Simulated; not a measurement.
**CH3ClOSSi (SMILES S[SiH]1OC1Cl): density, localisation and related maps**

Input file:

```
crystal:
  periodic: [false, false, false]
  atoms:
    - {symbol: S, position_ang: [-1.038527, -0.713125, 1.952501]}
    - {symbol: Si, position_ang: [-0.086410, 0.308218, 0.375283]}
    - {symbol: O, position_ang: [1.425780, -0.239494, -0.042403]}
    - {symbol: C, position_ang: [0.507965, -0.477869, -1.138800]}
    - {symbol: Cl, position_ang: [0.877252, 0.440272, -2.595878]}
    - {symbol: H, position_ang: [-1.697086, 0.390576, 2.346019]}
    - {symbol: H, position_ang: [-0.312675, 1.763866, 0.440933]}
    - {symbol: H, position_ang: [0.415902, -1.529442, -1.393353]}
basis:
  gaussian: {orbitals: def2-TZVPP}
hamiltonian: {xc: pbe0, dispersion: d4}
output: {orbitals: {seedname: orbitals}}
```

Run with:

```sh
dft run in.yaml --threads 4 --pin off --events-out ev --progress --plain --max-ram 10444MiB
```

Geometry: PBE0-D4/def2-TZVP.

Computed with an electronic-structure code, RKS PBE0-D4/def2-TZVPP.

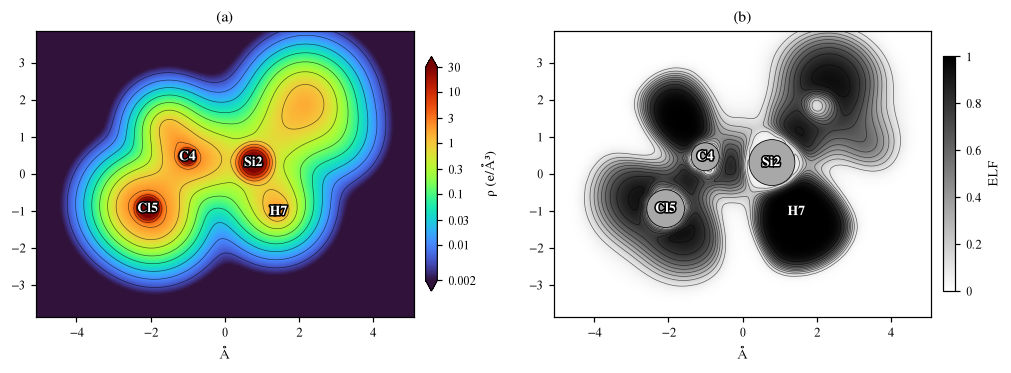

Figure 1. (a) total electron density; (b) ELF on the plane of atoms C4, Si2 and H7. Grey discs cover the atomic cores in the ELF map.

**What does the map show?**

The plane passes through Si, C, Cl and H nuclei.
C–Cl (1.76 Å): the density is about 1.4 e/Å³ at the midpoint; the ELF peaks at about 0.90 between the atoms: localised, covalent bonding.
C–Si (1.81 Å): ρ is about 0.94 e/Å³ halfway; the ELF peaks at about 0.85 between the atoms (a shared electron pair).
The ELF also peaks beside Cl5 and S1, away from the bonds: lone-pair regions.

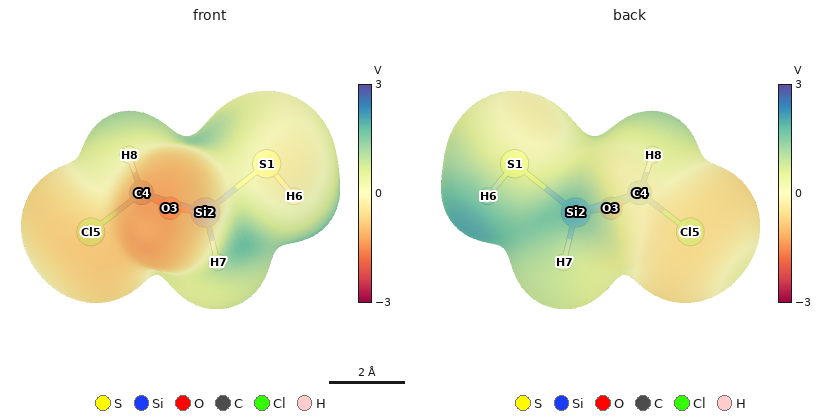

Figure 2. The electrostatic potential painted on the density surface at 0.002 e/bohr³, seen from the front and from behind; red is negative and blue positive.

**Describe the electrostatic potential map.**

The most negative region (about −1.3 V) lies over O3, the most positive (about +2.0 V) over H6. Cl5 shows a σ-hole: about +0.3 V at the tip opposite its bond, against about −0.6 V on its flanks. O3 is a likely acceptor of a hydrogen bond.

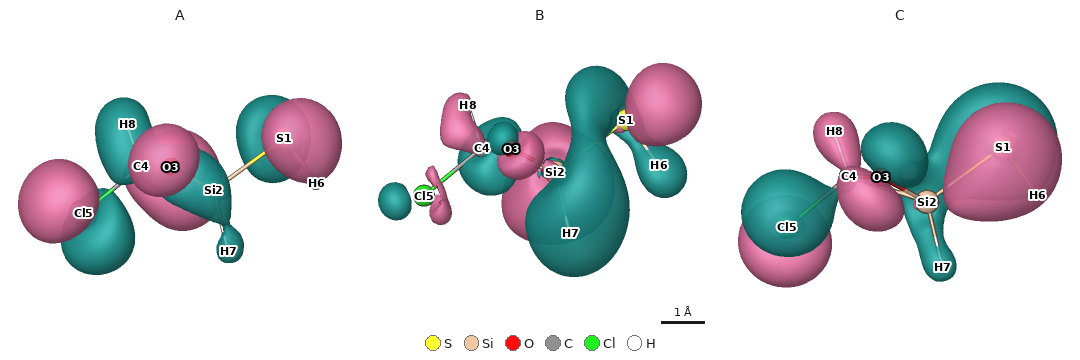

Figure 3. Three frontier orbitals at ±0.08 Å⁻³ᐟ² (teal and pink are the two phases), in no order.

**Which picture is the HOMO−1, the HOMO and the LUMO?**

C is the HOMO−1 (−8.60 eV). Its weight (Hirshfeld) is mainly on S1 (about 45 %), Cl5 (about 20 %), O3 (about 15 %) and Si2 (about 10 %); largely a combination of lone pairs on S1, Cl5 and O3. A is the HOMO (−7.35 eV). It lies mainly on Cl5 (about 30 %), C4 (about 20 %), O3 (about 15 %), S1 (about 15 %) and Si2 (about 15 %). B is the LUMO (−0.65 eV). It lies mainly on Si2 (about 50 %), S1 (about 20 %), C4 (about 10 %) and H7 (about 10 %).

**What is the HOMO–LUMO gap?**

6.70 eV between the orbital energies.

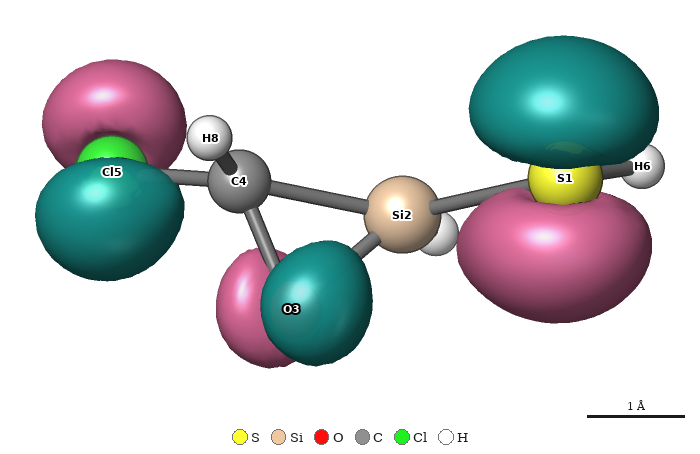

Figure 4. The HOMO−1 at ±0.15 Å⁻³ᐟ² (teal and pink are the two phases), seen from one side.

**Where does this orbital lie, and at what energy?**

It lies mainly on S1 (about 45 %), Cl5 (about 20 %), O3 (about 15 %) and Si2 (about 10 %); largely a combination of lone pairs on S1, Cl5 and O3. Its energy is −8.60 eV.

The PBE0-D4/def2-TZVPP single point behind this (8 atoms in its input) took 2.9 s of wall time on 4 threads of Arm Neoverse V2. The host was shared, and the program was a development build.
